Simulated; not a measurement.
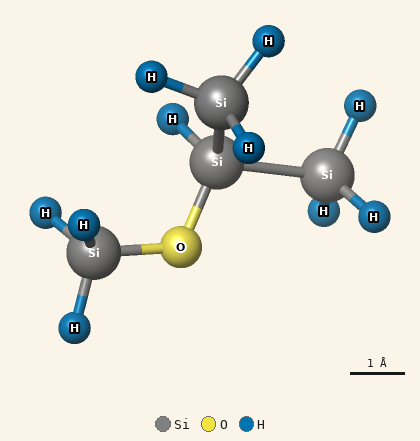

Fig. 1: The starting structure (ball-and-stick view, seen at a tilt). Bond lengths as drawn: H–Si 1.44 to 1.46 Å, O–Si 1.70 to 1.72 Å and Si–Si 2.26 to 2.27 Å.

Run report: Si₄H₁₀O, molecular dynamics (part 1 of 3)

System: Si₄H₁₀O.
Method: RKS B3LYP-D4/STO-3G.

One setting was made poor on purpose. It belongs to a series of runs on one base structure; here: dynamics from the start.

Output
```
Engine: dft, aarch64-unknown-linux-gnu
Functional definition: B3LYP
  parameter a0 = 0.2
  parameter ax = 0.72
  parameter ac = 0.81
  exchange = (1 - a0 - ax)*slater_x + ax*b88_x + a0*exact_x
  correlation = (1 - ac)*vwn_rpa_c + ac*lyp_c
669 factors; integrals over basis functions are off by at most 1.3e-5 eV
mean field evaluation 1: about -33325.0200 eV, gradient 3.3e1 eV
mean field evaluation 2: about -33321.9811 eV, gradient 5.0e1 eV
mean field evaluation 4: about -33328.7766 eV, gradient 1.3e0 eV
mean field evaluation 8: about -33328.7424 eV, gradient 2.8e-3 eV
mean field -33328.74235038 eV, -1224.8086903436 hartree, gradient 1.8e-5 eV, S^2 0.000000; 0 other end points of the search recorded, 0 dependent functions left out
the calculation of the forces begins
reference -33328.74258584 eV, -1224.8086989966 hartree; 37, 37 occupied and 14, 14 virtual orbitals, 669 factors
md step     0: t =     0.00 fs  T =   300.0 K  F+E_penalty+E_count = -33329.42026477 eV  E_kin = 0.504114 eV  conserved = -33328.91615078 eV  (21 SCF iters)
these checks for a lower state are left out or cut short: starts, cluster_reference, orbital_swaps, neighbouring_geometries, increment
669 factors; integrals over basis functions are off by at most 1.5e-5 eV
mean field evaluation 16: about -33328.2497 eV, gradient 8.1e-2 eV
mean field -33328.24970492 eV, -1224.7905859566 hartree, gradient 6.5e-5 eV, S^2 0.000000; 0 other end points of the search recorded, 0 dependent functions left out
[... from here on the field's lines of each further geometry are left out, up to the last ...]
md step     1: t =     3.00 fs  T =   156.3 K  F+E_penalty+E_count = -33328.92715044 eV  E_kin = 0.262694 eV  conserved = -33328.66445633 eV  (22 SCF iters, 7 dispersion substeps)
md step     2: t =     6.00 fs  T =   197.7 K  F+E_penalty+E_count = -33329.14881635 eV  E_kin = 0.332150 eV  conserved = -33328.81666610 eV  (24 SCF iters, 7 dispersion substeps)
md step     3: t =     9.00 fs  T =    90.6 K  F+E_penalty+E_count = -33328.74677379 eV  E_kin = 0.152226 eV  conserved = -33328.59454764 eV  (22 SCF iters, 7 dispersion substeps)
md step     4: t =    12.00 fs  T =   209.2 K  F+E_penalty+E_count = -33329.09803582 eV  E_kin = 0.351478 eV  conserved = -33328.74655808 eV  (24 SCF iters, 7 dispersion substeps)
md step     5: t =    15.00 fs  T =   180.4 K  F+E_penalty+E_count = -33328.96132942 eV  E_kin = 0.303118 eV  conserved = -33328.65821102 eV  (24 SCF iters, 7 dispersion substeps)
md step     6: t =    18.00 fs  T =   203.5 K  F+E_penalty+E_count = -33329.06323005 eV  E_kin = 0.341964 eV  conserved = -33328.72126636 eV  (25 SCF iters, 7 dispersion substeps)
md step     7: t =    21.00 fs  T =   156.0 K  F+E_penalty+E_count = -33328.90589042 eV  E_kin = 0.262091 eV  conserved = -33328.64379898 eV  (22 SCF iters, 7 dispersion substeps)
md step     8: t =    24.00 fs  T =   150.6 K  F+E_penalty+E_count = -33328.83073919 eV  E_kin = 0.253083 eV  conserved = -33328.57765578 eV  (25 SCF iters, 7 dispersion substeps)
md step     9: t =    27.00 fs  T =   200.8 K  F+E_penalty+E_count = -33328.98870063 eV  E_kin = 0.337501 eV  conserved = -33328.65119955 eV  (22 SCF iters, 7 dispersion substeps)
md step    10: t =    30.00 fs  T =   171.6 K  F+E_penalty+E_count = -33328.92377273 eV  E_kin = 0.288409 eV  conserved = -33328.63536359 eV  (22 SCF iters, 7 dispersion substeps)
md step    11: t =    33.00 fs  T =   196.8 K  F+E_penalty+E_count = -33329.10511302 eV  E_kin = 0.330689 eV  conserved = -33328.77442444 eV  (21 SCF iters, 7 dispersion substeps)
md step    12: t =    36.00 fs  T =   103.2 K  F+E_penalty+E_count = -33328.79092049 eV  E_kin = 0.173391 eV  conserved = -33328.61752911 eV  (22 SCF iters, 7 dispersion substeps)
md step    13: t =    39.00 fs  T =   187.4 K  F+E_penalty+E_count = -33329.07568189 eV  E_kin = 0.314973 eV  conserved = -33328.76070886 eV  (22 SCF iters, 7 dispersion substeps)
md step    14: t =    42.00 fs  T =   132.7 K  F+E_penalty+E_count = -33328.84583381 eV  E_kin = 0.223048 eV  conserved = -33328.62278615 eV  (24 SCF iters, 7 dispersion substeps)
md step    15: t =    45.00 fs  T =   199.1 K  F+E_penalty+E_count = -33329.13443934 eV  E_kin = 0.334581 eV  conserved = -33328.79985785 eV  (21 SCF iters, 7 dispersion substeps)
md step    16: t =    48.00 fs  T =    91.3 K  F+E_penalty+E_count = -33328.84328434 eV  E_kin = 0.153489 eV  conserved = -33328.68979514 eV  (22 SCF iters, 7 dispersion substeps)
md step    17: t =    51.00 fs  T =   144.5 K  F+E_penalty+E_count = -33329.05287296 eV  E_kin = 0.242829 eV  conserved = -33328.81004370 eV  (20 SCF iters, 7 dispersion substeps)
md step    18: t =    54.00 fs  T =   123.6 K  F+E_penalty+E_count = -33328.87102032 eV  E_kin = 0.207620 eV  conserved = -33328.66340010 eV  (22 SCF iters, 7 dispersion substeps)
md step    19: t =    57.00 fs  T =   212.3 K  F+E_penalty+E_count = -33329.04415604 eV  E_kin = 0.356725 eV  conserved = -33328.68743147 eV  (22 SCF iters, 7 dispersion substeps)
md step    20: t =    60.00 fs  T =   176.0 K  F+E_penalty+E_count = -33328.92458356 eV  E_kin = 0.295800 eV  conserved = -33328.62878306 eV  (22 SCF iters, 7 dispersion substeps)
md step    21: t =    63.00 fs  T =   168.7 K  F+E_penalty+E_count = -33328.98965468 eV  E_kin = 0.283475 eV  conserved = -33328.70617967 eV  (22 SCF iters, 7 dispersion substeps)
md step    22: t =    66.00 fs  T =   139.9 K  F+E_penalty+E_count = -33328.93944141 eV  E_kin = 0.235134 eV  conserved = -33328.70430715 eV  (22 SCF iters, 7 dispersion substeps)
md step    23: t =    69.00 fs  T =   178.3 K  F+E_penalty+E_count = -33328.97627057 eV  E_kin = 0.299551 eV  conserved = -33328.67671983 eV  (22 SCF iters, 7 dispersion substeps)
md step    24: t =    72.00 fs  T =   207.5 K  F+E_penalty+E_count = -33328.99960878 eV  E_kin = 0.348597 eV  conserved = -33328.65101160 eV  (22 SCF iters, 7 dispersion substeps)
md step    25: t =    75.00 fs  T =   186.5 K  F+E_penalty+E_count = -33328.95780099 eV  E_kin = 0.313366 eV  conserved = -33328.64443543 eV  (24 SCF iters, 7 dispersion substeps)
md step    26: t =    78.00 fs  T =   146.5 K  F+E_penalty+E_count = -33328.94399359 eV  E_kin = 0.246108 eV  conserved = -33328.69788601 eV  (22 SCF iters, 7 dispersion substeps)
md step    27: t =    81.00 fs  T =   129.8 K  F+E_penalty+E_count = -33328.94347298 eV  E_kin = 0.218110 eV  conserved = -33328.72536251 eV  (25 SCF iters, 7 dispersion substeps)
md step    28: t =    84.00 fs  T =   174.7 K  F+E_penalty+E_count = -33329.02986090 eV  E_kin = 0.293527 eV  conserved = -33328.73633367 eV  (22 SCF iters, 7 dispersion substeps)
md step    29: t =    87.00 fs  T =   195.0 K  F+E_penalty+E_count = -33329.00043931 eV  E_kin = 0.327652 eV  conserved = -33328.67278712 eV  (25 SCF iters, 7 dispersion substeps)
md step    30: t =    90.00 fs  T =   193.3 K  F+E_penalty+E_count = -33328.98428179 eV  E_kin = 0.324870 eV  conserved = -33328.65941140 eV  (22 SCF iters, 7 dispersion substeps)
md step    31: t =    93.00 fs  T =   130.0 K  F+E_penalty+E_count = -33328.87406676 eV  E_kin = 0.218445 eV  conserved = -33328.65562159 eV  (22 SCF iters, 7 dispersion substeps)
md step    32: t =    96.00 fs  T =   130.9 K  F+E_penalty+E_count = -33328.95004697 eV  E_kin = 0.219975 eV  conserved = -33328.73007222 eV  (21 SCF iters, 7 dispersion substeps)
md step    33: t =    99.00 fs  T =   130.4 K  F+E_penalty+E_count = -33328.91614900 eV  E_kin = 0.219124 eV  conserved = -33328.69702541 eV  (22 SCF iters, 7 dispersion substeps)
md step    34: t =   102.00 fs  T =   187.9 K  F+E_penalty+E_count = -33329.03874323 eV  E_kin = 0.315816 eV  conserved = -33328.72292764 eV  (22 SCF iters, 7 dispersion substeps)
md step    35: t =   105.00 fs  T =   145.2 K  F+E_penalty+E_count = -33328.87843675 eV  E_kin = 0.243918 eV  conserved = -33328.63451878 eV  (22 SCF iters, 7 dispersion substeps)
md step    36: t =   108.00 fs  T =   168.0 K  F+E_penalty+E_count = -33329.00750426 eV  E_kin = 0.282385 eV  conserved = -33328.72511915 eV  (22 SCF iters, 7 dispersion substeps)
md step    37: t =   111.00 fs  T =   122.4 K  F+E_penalty+E_count = -33328.87726611 eV  E_kin = 0.205695 eV  conserved = -33328.67157133 eV  (22 SCF iters, 7 dispersion substeps)
md step    38: t =   114.00 fs  T =   190.7 K  F+E_penalty+E_count = -33329.10403270 eV  E_kin = 0.320517 eV  conserved = -33328.78351574 eV  (23 SCF iters, 7 dispersion substeps)
md step    39: t =   117.00 fs  T =   154.5 K  F+E_penalty+E_count = -33328.94707753 eV  E_kin = 0.259535 eV  conserved = -33328.68754224 eV  (22 SCF iters, 7 dispersion substeps)
the calculation of the forces begins
reference -33328.36135095 eV, -1224.7946888727 hartree; 37, 37 occupied and 14, 14 virtual orbitals, 670 factors
670 factors; integrals over basis functions are off by at most 1.8e-5 eV
mean field -33328.36111699 eV, -1224.7946802750 hartree, gradient 2.5e-5 eV, S^2 0.000000; 1 other end points of the search recorded, 0 dependent functions left out
the calculation of the forces begins
reference -33328.36135095 eV, -1224.7946888727 hartree; 37, 37 occupied and 14, 14 virtual orbitals, 670 factors
md step    40: t =   120.00 fs  T =   178.4 K  F+E_penalty+E_count = -33329.04288179 eV  E_kin = 0.299774 eV  conserved = -33328.74310815 eV  (22 SCF iters, 7 dispersion substeps)
```

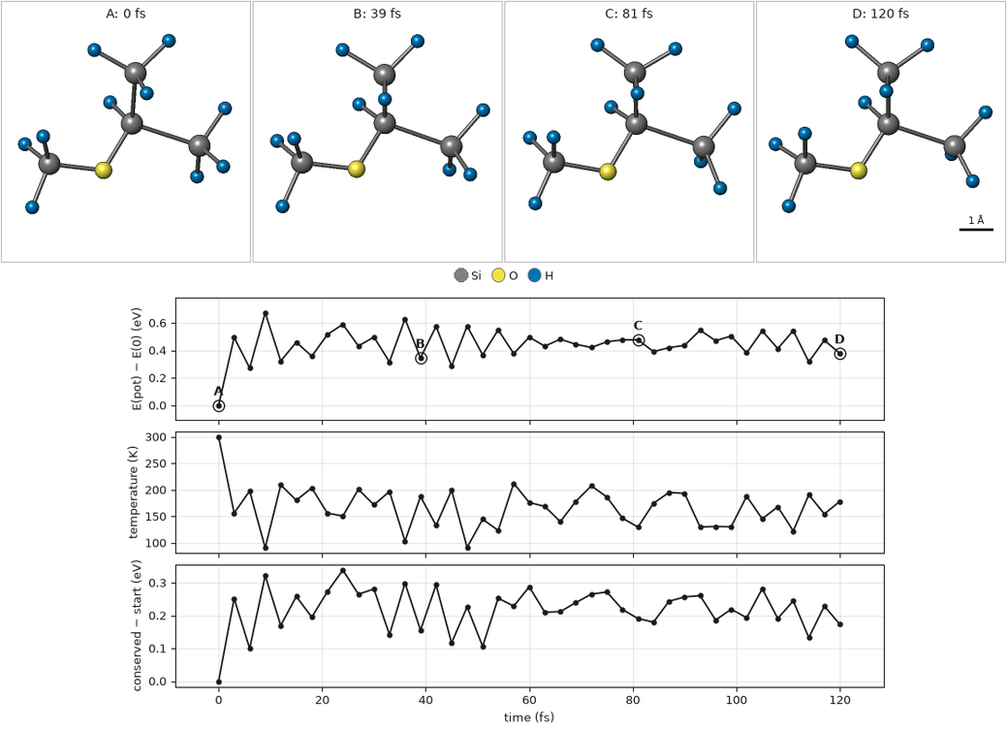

Fig. 2: Frames of the molecular dynamics (ball-and-stick, seen at a tilt) above the curves, on which the letters mark them. The trajectory kept here has 41 frames over 120 fs. The temperature starts at 300 K, ranges from 91 to 300 K and averages 164 K over the second half. The potential energy ends 0.377 eV above its first value. The conserved quantity stays within 0.34 eV. After an unweighted best fit of the last frame on the first, the root-mean-square displacement is 0.36 Å, and H8 has moved furthest (0.69 Å).

```
Total energy: -33329.04311575 eV, -1224.8197432670 hartree
Atom 0 at     0.062427     0.041717     0.016133 Å, force    -0.788124    -0.940093    -0.177924 eV/Å
Atom 1 at     0.122076    -0.403777     1.659727 Å, force    -0.305472    -0.056302     0.736311 eV/Å
Atom 2 at    -1.382037    -0.475319     2.473945 Å, force     0.012530     2.248257     0.238923 eV/Å
Atom 3 at    -2.301494    -1.479619     2.079512 Å, force    -0.313919    -0.773114    -0.434718 eV/Å
Atom 4 at    -1.095106    -0.638984     3.883337 Å, force     0.041658    -0.055234    -0.092611 eV/Å
Atom 5 at    -2.115701     0.835201     2.282118 Å, force     0.646756    -1.165775     0.216409 eV/Å
Atom 6 at     2.176876    -0.044027    -0.727261 Å, force    -1.622389    -0.882606    -1.351761 eV/Å
Atom 7 at     2.466901    -1.402715    -1.080258 Å, force     0.263263    -0.243006    -0.008196 eV/Å
Atom 8 at     2.299757     0.744323    -1.895188 Å, force    -0.050778     0.341609    -0.821125 eV/Å
Atom 9 at     3.131893     0.464699     0.095901 Å, force     1.697763     0.736934     1.866928 eV/Å
Atom 10 at    -1.102640     1.897879    -0.520886 Å, force    -0.579607     0.643968    -0.419924 eV/Å
Atom 11 at    -2.520024     1.613506    -0.779916 Å, force     0.527339     0.003975     0.305234 eV/Å
Atom 12 at    -1.043628     2.954405     0.504209 Å, force     0.093039    -0.362193    -0.630956 eV/Å
Atom 13 at    -0.608233     2.353382    -1.828263 Å, force    -0.037412     0.111363     0.679466 eV/Å
Atom 14 at    -0.713377    -1.051654    -0.610574 Å, force     0.415354     0.392218    -0.106055 eV/Å
Dipole moment:    -0.033160     0.016254    -0.027701 e Å
```

Trajectory as extended XYZ (Å, eV, eV/Å), 31 of the 41 frames kept, from step=0 to step=40
```
15
Properties=species:S:1:pos:R:3:forces:R:3 step=0 time_fs=0.0 energy=-33329.42027 temperature=300.0
Si    0.0247   -0.0046    0.0027   -0.0008  -0.0048  -0.0103
O     0.0964   -0.3126    1.6899    0.0078   0.0016  -0.0002
Si   -1.3927   -0.5260    2.4843   -0.0051  -0.0004   0.0036
H    -2.1654   -1.6174    1.9206   -0.0017  -0.0010  -0.0006
H    -1.0874   -0.8185    3.8656    0.0005  -0.0001  -0.0009
H    -2.2136    0.6692    2.4202   -0.0008   0.0011   0.0004
Si    2.1633   -0.0269   -0.7389   -0.0044   0.0040   0.0069
H     2.8207   -1.2785   -0.4414    0.0016  -0.0025   0.0012
H     2.1936    0.1585   -2.1716   -0.0003  -0.0001  -0.0031
H     2.9387    1.0374   -0.1452    0.0052   0.0020  -0.0011
Si   -1.0418    1.9326   -0.5290    0.0043  -0.0057   0.0043
H    -2.4764    1.8182   -0.3995   -0.0065  -0.0004   0.0006
H    -0.6109    3.0267    0.3100    0.0012   0.0055   0.0028
H    -0.7558    2.2949   -1.8985    0.0013   0.0006  -0.0044
H    -0.7030   -1.0849   -0.6505   -0.0022   0.0001   0.0009
15
Properties=species:S:1:pos:R:3:forces:R:3 step=1 time_fs=3.0 energy=-33328.92715 temperature=156.3
Si    0.0244   -0.0126   -0.0041   -0.3748  -0.1762   0.2146
O     0.0854   -0.3020    1.6919    0.5284   0.2006  -0.1995
Si   -1.3877   -0.5161    2.4832    0.6920  -1.8787  -1.4779
H    -2.1396   -1.5997    1.9040   -0.1427  -0.2105  -0.1758
H    -1.1535   -0.8607    3.8002    0.5045  -0.2885   1.7692
H    -2.2055    0.5716    2.4301   -1.4575   2.2372  -0.0762
Si    2.1725   -0.0324   -0.7385    0.9286   2.2857  -0.6356
H     2.7564   -1.3160   -0.4633    0.3102  -0.0967   0.0416
H     2.2205    0.2199   -2.2232   -0.1031  -0.3914   1.3317
H     3.0173    1.1336   -0.1344   -1.2454  -1.9208  -0.7167
Si   -1.0492    1.9321   -0.5207    1.6734   0.1427   0.2382
H    -2.4297    1.8673   -0.4457   -1.7645  -0.2295   0.2803
H    -0.6175    3.0008    0.3794   -0.0614  -0.2234  -0.4277
H    -0.7856    2.2634   -1.8935    0.2602   0.2425  -0.1382
H    -0.7297   -1.1300   -0.5972    0.2520   0.3071  -0.0278
15
Properties=species:S:1:pos:R:3:forces:R:3 step=3 time_fs=9.0 energy=-33328.74677 temperature=90.6
Si    0.0206   -0.0295   -0.0149    0.1065   0.5390   0.6660
O     0.0739   -0.2767    1.6920    0.9945   0.3858  -0.2734
Si   -1.3793   -0.5078    2.4749   -2.4410   0.0699   1.2210
H    -2.1137   -1.6013    1.8318    0.1080   0.2472   0.1004
H    -1.1830   -0.9508    3.9009    0.1355   0.6548  -1.2774
H    -2.3542    0.6919    2.4422    1.4133  -1.3054   0.0636
Si    2.1964   -0.0284   -0.7420   -2.9096  -3.2801  -0.0697
H     2.7014   -1.3702   -0.5039    0.2816   0.3607  -0.0270
H     2.2456    0.2505   -2.0976   -0.0839   0.0636  -1.7978
H     2.9382    0.9383   -0.2214    2.2248   2.6035   1.9953
Si   -1.0572    1.9308   -0.5034   -1.5247  -0.6510  -0.6752
H    -2.5599    1.9101   -0.4706    1.3219  -0.1923   0.2005
H    -0.6306    2.9307    0.4278    0.1912   0.4348  -0.0093
H    -0.7737    2.2672   -1.8910    0.2320   0.2524   0.3560
H    -0.7266   -1.1570   -0.5185   -0.0500  -0.1829  -0.4729
15
Properties=species:S:1:pos:R:3:forces:R:3 step=4 time_fs=12.0 energy=-33329.09804 temperature=209.2
Si    0.0188   -0.0360   -0.0175   -0.0207   0.3896   0.5558
O     0.0759   -0.2610    1.6898    0.8478   0.3038  -0.1672
Si   -1.3855   -0.5033    2.4761   -0.4638  -1.1934  -1.1229
H    -2.0919   -1.5812    1.8000   -0.1057   0.0541   0.1084
H    -1.1784   -0.9175    3.8047    0.3927  -0.1108   0.9987
H    -2.2636    0.6044    2.4565   -0.4649   0.9283   0.0143
Si    2.1991   -0.0361   -0.7440    0.1449   1.9531  -0.0462
H     2.7081   -1.3475   -0.5287    0.5027  -0.4368   0.0838
H     2.2453    0.2587   -2.1901   -0.0438  -0.2544   0.7088
H     3.0796    1.0367   -0.0856   -1.1451  -1.4927  -0.6584
Si   -1.0678    1.9275   -0.4974    1.3402  -0.1545  -0.0669
H    -2.4709    1.9070   -0.4563   -1.1436  -0.2033   0.1883
H    -0.6154    2.9433    0.4428   -0.0644  -0.0909  -0.3171
H    -0.7344    2.3032   -1.8510    0.1251   0.2201   0.0342
H    -0.7229   -1.1812   -0.5314    0.0987   0.0880  -0.3136
```

The B3LYP-D4/STO-3G dynamics run behind this (15 atoms in its input) took 2.6 min of wall time on one thread of Arm Neoverse V2, with a peak memory of 0.14 GiB. The command was `dft run input.yaml --threads 1 --pin off --max-ram 2048MiB --backend cpu --events-out ev --progress --plain --runs-dir out`. The host was shared, and the program was a development build.
